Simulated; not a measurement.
# A ladder of methods for C2H4F2 (1,2-difluoroethane)

The species is C2H4F2 (8 atoms), meant as a singlet with charge 0. As SMILES, `FCCF`. The shape is that of a PBE0-D4/def2-TZVP optimisation. This is one conformer, not always the lowest.

```csv
atom,x (Å),y (Å),z (Å)
F,-1.3124,0.7756,0.8740
C,-0.1158,0.7161,0.1932
C,0.2179,-0.6961,-0.1774
F,-0.6181,-1.1533,-1.1728
H,-0.2012,1.3378,-0.7028
H,0.6703,1.1180,0.8419
H,1.2489,-0.7425,-0.5448
H,0.1104,-1.3556,0.6888
```

Quantity: the vertical ionisation energy (to the doublet cation), in eV. The values are calculated.

```tsv
level	kind	program	value (eV)	CPU time (all runs)
HF/def2-SVPD	Hartree–Fock	unnamed code	12.63	14 s
SVWN5/def2-SVPD	LDA	unnamed code	11.85	6.2 s
revPBE/def2-SVPD	GGA	unnamed code	11.60	9.8 s
r2SCAN/def2-SVPD	meta-GGA	unnamed code	11.91	17 s
PBE0/def2-SVPD	global hybrid	unnamed code	12.25	13 s
MP2/def2-SVPD	perturbation theory	unnamed code	13.79	16 s
CCSD(T)/def2-SVPD	coupled cluster or CI	unnamed code	12.70	2.4 min
CCSD/def2-SVPD	coupled cluster or CI	unnamed code	12.84	1.9 min
```

The values span 11.60 to 13.79 eV. The coupled-cluster rows rest on a doubtful reference here (large T1 or Brueckner and Hartree–Fock orbitals at odds), and rows may lie in different states. CPU times are rough (shared hosts): they show what a rung costs within a factor of a few.

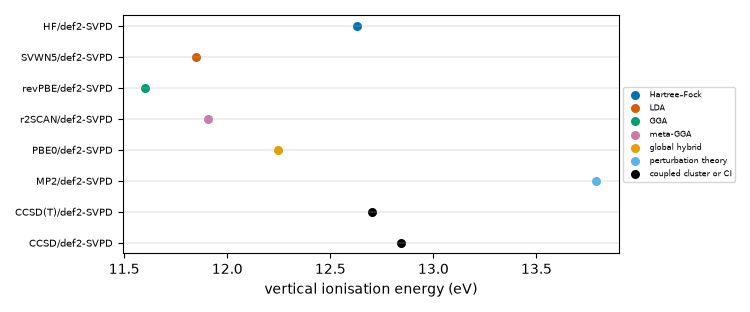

The values of the table, level by level.

Hardware for the timed runs behind this: one thread of AMD EPYC 9R45 (Zen 5). The machines were shared with other jobs. The program was a development build.
